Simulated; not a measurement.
# Offsets and T(E) for GaN/AlN, part 5 of 5

Aim: the band alignment of GaN/AlN and what a thin layer of the second crystal passes. The lead is GaN zinc blende(001) and the layer set into it AlN zinc blende(001), on a common net of side 3.111 Å (-3.3 % and +0.0 % against typed lattice constants near PBE's). Layer spacings come from each crystal relaxed along the normal on that net, and the joins take bond lengths estimated from both crystals. The first steps treat the bulk crystals alone. PBEsol has lattice constants of its own, so the true strain differs. A measured valence offset exists (0.60 eV, GaN higher) and is compared at the end.

PBEsol DFT, plane waves, PAW files (the session's first sound run).

So far. Step 12 (Band offsets): The valence offset is -1.06 eV. Inside the windows the averaged potential varies by 0.0019 eV at most, within the program's limit of 0.03 eV. By hand: the valence edge lies +4.652 eV from the mean potential in the first crystal and +3.499 eV in the second, and the means differ by +0.097 eV across the join, so the offset is (+3.499) − (+4.652) + (+0.097) = -1.055 eV. Step 14 (Relaxation): The largest force component on a free atom ends at 0.0044 eV/Å.

**15. T(E) with relaxed joins, stack GaN 16 / AlN 12, barrier thickness 13.1 Å**

This step: PBEsol DFT, plane waves, PAW files; ballistic transmission by layer matching, the first crystal as both leads.

T(E) again on the relaxed positions.

input.yaml reads:

```yaml
crystal:
  lattice:
    - [3.111, 0.0, 0.0]
    - [0.0, 3.111, 0.0]
    - [0.0, 0.0, 31.468323556]
  atoms:
    - { symbol: Ga, position: [0.0, 0.0, -4.89054e-05] }
    - { symbol: "N", position: [0.5, 0.0, 0.0365645524] }
    - { symbol: Ga, position: [0.5, 0.5, 0.0731214603] }
    - { symbol: "N", position: [0.0, 0.5, 0.1096821904] }
    - { symbol: Ga, position: [0.0, 0.0, 0.1462429206] }
    - { symbol: "N", position: [0.5, 0.0, 0.1828036507] }
    - { symbol: Ga, position: [0.5, 0.5, 0.2193643809] }
    - { symbol: "N", position: [0.0, 0.5, 0.255925111] }
    - { symbol: Ga, position: [0.0, 0.0, 0.2924858412] }
    - { symbol: "N", position: [0.5, 0.0, 0.3290465713] }
    - { symbol: Ga, position: [0.5, 0.5, 0.3656073015] }
    - { symbol: "N", position: [0.0, 0.5, 0.4021680316] }
    - { symbol: Ga, position: [0.0, 0.0, 0.4387287618] }
    - { symbol: "N", position: [0.5, 0.0, 0.4752894919] }
    - { symbol: Ga, position: [0.5, 0.5, 0.5119104623] }
    - { symbol: "N", position: [0.0, 0.5, 0.5488160903] }
    - { symbol: Al, position: [0.0, 0.0, 0.5830038826] }
    - { symbol: "N", position: [0.5, 0.0, 0.6175493999] }
    - { symbol: Al, position: [0.5, 0.5, 0.6521562978] }
    - { symbol: "N", position: [0.0, 0.5, 0.6867579398] }
    - { symbol: Al, position: [0.0, 0.0, 0.7213577168] }
    - { symbol: "N", position: [0.5, 0.0, 0.7559567066] }
    - { symbol: Al, position: [0.5, 0.5, 0.7905551803] }
    - { symbol: "N", position: [0.0, 0.5, 0.8251508558] }
    - { symbol: Al, position: [0.0, 0.0, 0.8597479631] }
    - { symbol: "N", position: [0.5, 0.0, 0.894347352] }
    - { symbol: Al, position: [0.5, 0.5, 0.9288803061] }
    - { symbol: "N", position: [0.0, 0.5, 0.9630555118] }
kpoints:
  mp_grid: { grid: [8, 8, 1] }
scf:
  occupations: { method: fixed }
  max_iter: 120
hamiltonian:
  xc: pbesol
output:
  eigenvalues: true
  transmission:
    leads: [[7, 9]]
    kpoints: [[0.0, 0.0]]
    e_range: [-1.5, 3.8]
    de: 0.07
  write_potential: true
  write_density: true
  volumetric_format: npy
checkpoint:
  write: relaxed.run
  compress: false
  write_wavefunctions: false
```

Launch:

```sh
> dft run input.yaml --threads 8 --pin off --max-ram 16384MiB --backend cpu --events-out ev --progress --plain --runs-dir out
```

Numbers of over 12 decimals in the logs are rounded to 6 here.

Output:

```text
Warning: at least one further symmetry operation maps every atom of the structure, as the run holds it, onto an atom to within 4.01e-5 (fractional), and is not used: no operation is sought that the atoms, as the run holds them, miss by more than 2.00e-5, twice crystal.symmetry.tolerance (1.0e-5). The run uses 4 unitary operations. The run imposes no operation that its atoms and lattice do not hold. Figures that only  [...]
[...]
Crystal: 28 atoms, lattice volume = 304.561 Å³
Basis set: ecut = 420 eV, 6001 PW (Γ)
Bands: 124, of which v1, the nominal top of the filled ones, is band 96 counted from 1 (95 counted from 0)
Symmetry: 4 space group operations
[...]
k-points: 25 of 64
[...]
SCF iter   1: F=—  HF=-38418.133246 eV  |F-HF|=—  |Δ(HF+E_count)|=         —  Δρ=1.12e-2  dr2=4.19e-1  ethr=1.77e-3  ⟨swp⟩=4.8  Hψ=10380  notcnv=0  defer=609
[...]
SCF iter   8: F=-38418.013993 eV  HF=-38418.013993 eV  |F-HF|=2.06e-9  |Δ(HF+E_count)|=   4.28e-8  Δρ=2.23e-6  dr2=1.05e-8  ethr=5.21e-11  ⟨swp⟩=16.2  Hψ=17033  notcnv=0
SCF 1 converged in 8 iterations: F = -38418.013993 eV  dr2 = 1.05e-8
[...]
transmission: 19 of 44 steps passed
transmission: 35 of 44 steps passed
transmission: 44 of 44 steps passed
SCF converged after 8 iterations
Free energy (F): -38418.013993 eV
[...]
Internal energy: -38418.013993 eV  (E = F + TS)
E sigma→0 (E₀):  -38418.013993 eV
Fermi energy:    8.945089 eV
[...]
--- Band table (eV; the first three rows and the last of 25) ---
  k-point 0: bands = [... 92 lower, 8.7176, 8.7177, 8.9451, 8.9451, 11.0356, 11.5482, 11.6774, 12.1356, ... 24 higher]
  k-point 1: bands = [... 92 lower, 8.5513, 8.6107, 8.7040, 8.9137, 11.8226, 12.1460, 12.2072, 12.6556, ... 24 higher]
  k-point 2: bands = [... 92 lower, 8.1862, 8.3988, 8.6327, 8.7927, 12.9960, 13.0745, 13.3093, 13.3331, ... 24 higher]
  k-point 24: bands = [... 92 lower, 6.2681, 6.2783, 6.2783, 6.3057, 11.5636, 11.6205, 12.1716, 12.2198, ... 24 higher]
--- Transmission ---
  basis      : 89 plane waves across, 44 finite elements along
  points     : 1, as listed
[...]
channels       : 0.000000e0 a spin
[...]
slowest decay  : 0.1470 /Å at (0.0000, 0.0000)
  junction   : crystal 0 to crystal 0, 9.14 to 38.31 Å
    transmission   : 0.000000e0 a spin
[...]
```

Elapsed: 34 s, on 8 threads of Arm Neoverse N1, shared host; peak memory 2 GiB; 4.4 min of CPU time.

This step gave:

```yaml
gap_on_the_k_mesh: 2.091 eV
potential_step_in_the_lower_lead: 0.2 meV
```

One spin. Table of transmission, mean over the listed wavevectors by energy, zero at the highest filled level on the SCF mesh:

| energy (eV) | transmission, mean over the listed wavevectors |
| --- | --- |
| -1.5000 | 2.47 |
| -1.3600 | 2.99 |
| -1.2200 | 2.38 |
| -1.0100 | 2.03 |
| -0.9400 | 2.08 |
| -0.7300 | 0.165 |
| -0.5200 | 0.0651 |
| -0.2400 | 0.0140 |
| -0.0300 | 9.9e-6 |
| 0.2500 | 0 |
| 0.5300 | 0 |
| 0.7400 | 0 |
| 1.0200 | 0 |
| 1.2300 | 0 |
| 1.5100 | 0 |
| 1.7200 | 0 |
| 2.0000 | 0.00296 |
| 2.2800 | 0.00998 |
| 2.4900 | 0.0220 |
| 2.7700 | 0.0297 |
| 2.9800 | 0.0625 |
| 3.1900 | 0.651 |
| 3.2600 | 0.246 |
| 3.4700 | 0.677 |
| 3.7500 | 1.64 |

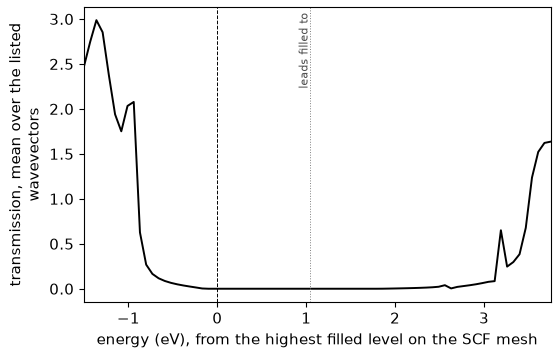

Transmission, mean over the listed wavevectors against energy.

At the listed wavevectors the lead's channels close after +0.04 eV and open again at +1.86 eV (grid energies). At +2.06 eV, 0.2 eV over the upper of these grid energies, the mean transmission is 0.0042, and at -0.16 eV it is 0.0025. In the worse lead the potential repeats within 0.2 meV, which the program lets pass.

**16. Band offsets on the relaxed joins**

This step: Band offsets by the line-up of averaged potentials, PBEsol DFT, plane waves, PAW files.

The spacings at the joins set the interface dipole, so the alignment is repeated on the relaxed stack.

align.yaml reads:

```yaml
offset:
  left: { bulk: { run: GaN.run }, window: [6.308, 10.91], period: 2.301 }
  right: { bulk: { run: AlN.run }, window: [22.198, 26.551], period: 2.1766 }
  interface: { run: relaxed.run, axis: 3 }
```

Launch:

```sh
> dft align-bands align.yaml -- --threads 8 --pin off
```

Output:

```text
valence offset -0.850 eV, conduction offset +0.526 eV (right less left)
[...]
line-up +0.3020 eV
```

Wall time 0.12 s (8 threads).

This step gave:

```yaml
valence_band_offset: -0.8504 eV
conduction_band_offset: 0.5259 eV
line_up_of_the_mean_potentials: 0.3020 eV
climb_of_the_potential_across_the_left_window: -6.78e-5 eV
climb_of_the_potential_across_the_right_window: -0.001094 eV
```

The valence offset is -0.85 eV. Inside the windows the averaged potential varies by 0.0023 eV at most, within the program's limit of 0.03 eV. By hand: the valence edge lies +4.652 eV from the mean potential in the first crystal and +3.499 eV in the second, and the means differ by +0.302 eV across the join, so the offset is (+3.499) − (+4.652) + (+0.302) = -0.850 eV.

**17. A check of the settings**

This step: PBEsol DFT, plane waves, PAW files; ballistic transmission by layer matching, the first crystal as both leads; changed: accuracy = "low".

System of this step: GaN (16) / AlN (2). The cell holds 18 atoms: 8 Ga, 9 N and 1 Al. Cell: a = 3.111 Å, b = 3.111 Å, c = 20.702 Å, α = 85.7°, β = 85.7°, γ = 90.0°. Regions: 0: GaN, 16 atoms (8 Ga and 8 N); 1: AlN, 2 atoms (1 Al and 1 N). The structure's axis is c.

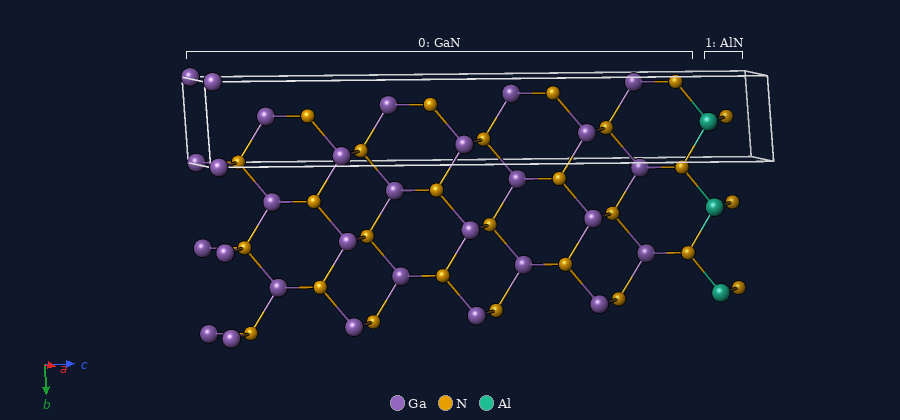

The cell of this step (gallium purple, nitrogen orange, aluminium teal). Bonds to atoms that aren't drawn are left out. 1×3×1 cells are drawn. Some periodic images of atoms are drawn too.

This run repeats an earlier one, its twin (the barrier run, GaN 16 / AlN 2), with one setting changed (accuracy; files written aside). It is meant to test how the run responds. Where the input is shown as a difference, that is against the step before, not the twin.

input.yaml reads:

```yaml
crystal:
  lattice:
    - [3.111, 0.0, 0.0]
    - [0.0, 3.111, 0.0]
    - [1.5555, 1.5555, 20.5852240938]
  atoms:
    - { symbol: Ga, position: [0.0, 0.0, 0.0] }
    - { symbol: "N", position: [0.4720550799, -0.0279449201, 0.0558898402] }
    - { symbol: Ga, position: [0.4441101598, 0.4441101598, 0.1117796805] }
    - { symbol: "N", position: [-0.0838347604, 0.4161652396, 0.1676695207] }
    - { symbol: Ga, position: [-0.1117796805, -0.1117796805, 0.2235593609] }
    - { symbol: "N", position: [0.3602753994, -0.1397246006, 0.2794492012] }
    - { symbol: Ga, position: [0.3323304793, 0.3323304793, 0.3353390414] }
    - { symbol: "N", position: [-0.1956144408, 0.3043855592, 0.3912288816] }
    - { symbol: Ga, position: [-0.2235593609, -0.2235593609, 0.4471187219] }
    - { symbol: "N", position: [0.2484957189, -0.2515042811, 0.5030085621] }
    - { symbol: Ga, position: [0.2205507988, 0.2205507988, 0.5588984023] }
    - { symbol: "N", position: [-0.3073941213, 0.1926058787, 0.6147882426] }
    - { symbol: Ga, position: [-0.3353390414, -0.3353390414, 0.6706780828] }
    - { symbol: "N", position: [0.1367160385, -0.3632839615, 0.726567923] }
    - { symbol: Ga, position: [0.1087711184, 0.1087711184, 0.7824577633] }
    - { symbol: "N", position: [-0.4191738018, 0.0808261982, 0.8383476035] }
    - { symbol: Al, position: [-0.4461618912, -0.4461618912, 0.8923237824] }
    - { symbol: "N", position: [0.0274038582, -0.4725961418, 0.9451922837] }
kpoints:
  mp_grid: { grid: [8, 8, 1] }
scf:
  occupations: { method: fixed }
  max_iter: 120
hamiltonian:
  xc: pbesol
output:
  eigenvalues: true
  transmission:
    leads: [[7, 9]]
    kpoints: [[0.0, 0.0]]
    e_range: [-1.5, 3.8]
    de: 0.07
  write_potential: true
  write_density: true
  volumetric_format: npy
accuracy: low
```

Launch:

```sh
> dft run input.yaml --threads 8 --pin off --max-ram 16384MiB --backend cpu --events-out ev --progress --plain --runs-dir out
```

Output:

```text
[...]
Crystal: 18 atoms, lattice volume = 199.230 Å³
Basis set: ecut = 420 eV, 3913 PW (Γ)
Bands: 94, of which v1, the nominal top of the filled ones, is band 76 counted from 1 (75 counted from 0)
Symmetry: 1 space group operations
k-points: 34 of 64 (time reversal used)
[...]
SCF iter   1: F=—  HF=-33888.511964 eV  |F-HF|=—  |Δ(HF+E_count)|=         —  Δρ=1.19e-2  dr2=2.80e-1  ethr=1.77e-3  ⟨swp⟩=4.9  Hψ=10046  notcnv=0  defer=522
[...]
SCF iter   8: F=-33888.430904 eV  HF=-33888.430904 eV  |F-HF|=4.26e-9  |Δ(HF+E_count)|=   4.84e-9  Δρ=1.85e-6  dr2=3.90e-9  ethr=6.58e-11  ⟨swp⟩=11.5  Hψ=11193  notcnv=0
SCF 1 converged in 8 iterations: F = -33888.430904 eV  dr2 = 3.90e-9
[...]
transmission: 3 of 27 steps passed
transmission: 16 of 27 steps passed
transmission: 27 of 27 steps passed
SCF converged after 8 iterations
Free energy (F): -33888.430904 eV
[...]
Internal energy: -33888.430904 eV  (E = F + TS)
E sigma→0 (E₀):  -33888.430904 eV
Fermi energy:    9.718064 eV
[...]
--- Band table (eV; the first three rows and the last of 34) ---
  k-point 0: bands = [... 72 lower, 9.4056, 9.4612, 9.7167, 9.7181, 11.6393, 12.7277, 12.9126, 13.0487, ... 14 higher]
  k-point 1: bands = [... 72 lower, 9.2881, 9.3525, 9.4062, 9.6829, 12.5190, 13.1144, 13.3356, 13.6217, ... 14 higher]
  k-point 2: bands = [... 72 lower, 8.9802, 9.1729, 9.3635, 9.5538, 13.7579, 13.8311, 14.0186, 14.6170, ... 14 higher]
  k-point 33: bands = [... 72 lower, 6.6961, 6.6969, 6.7872, 6.8033, 12.6909, 12.8820, 13.1044, 13.6355, ... 14 higher]
--- Transmission ---
  basis      : 89 plane waves across, 27 finite elements along
  points     : 1, as listed
[...]
channels       : 0.000000e0 a spin
[...]
slowest decay  : 0.1482 /Å at (0.0000, 0.0000)
  junction   : crystal 0 to crystal 0, 9.14 to 27.42 Å
    transmission   : 0.000000e0 a spin
[...]
```

It took 19 s on 8 threads; peak memory 1.2 GiB; 2.5 min of CPU time.

This number moved little. The energy agrees with the twin's within 2e-6 eV and the result to the printed digits, after as many cycles: the change makes no difference here.

**18. Summary of results**

- valence-band offset (barrier less lead): -1.06 eV
- conduction-band offset (barrier less lead): 0.321 eV
- valence-band offset, relaxed joins: -0.850 eV
- conduction-band offset, relaxed joins: 0.526 eV

On joins as laid the valence offset is -1.06 eV and the conduction offset +0.32 eV. The second crystal's gap straddles the lead's (type I), so it is a barrier for electrons and for holes. Relaxing the joins moves the cell's gap from 2.08 to 2.09 eV. The offsets join the lowest edges, whatever their valley, so carriers of one wavevector can meet a higher barrier. On relaxed joins the offsets are -0.85 and +0.53 eV, of the same type. Experiment puts the valence edge of GaN 0.60 ± 0.24 eV above that of AlN (photoemission on the polar wurtzite face, quoted from earlier work; Band offsets of non-polar A-plane GaN/AlN and AlN/GaN heterostructures measured by X-ray photoemission spectroscopy, 2014). This run gives +0.85 eV, 0.25 eV over it. Strain and layer thickness needn't match the sample's. A semilocal functional narrows gaps, and that error enters the offsets. The transmission is the mean over the listed wavevectors alone, without spin-orbit coupling.

[Logs are printed without paths, hosts, clocks, repeated set-up lines and the standing remarks that a program may print on its own settings, such as how far it seeks lower states.]

[Hosts, paths, dates, database ids (printed as entryN), source tags and the programs' standing remarks are cut or masked in the printed files.]
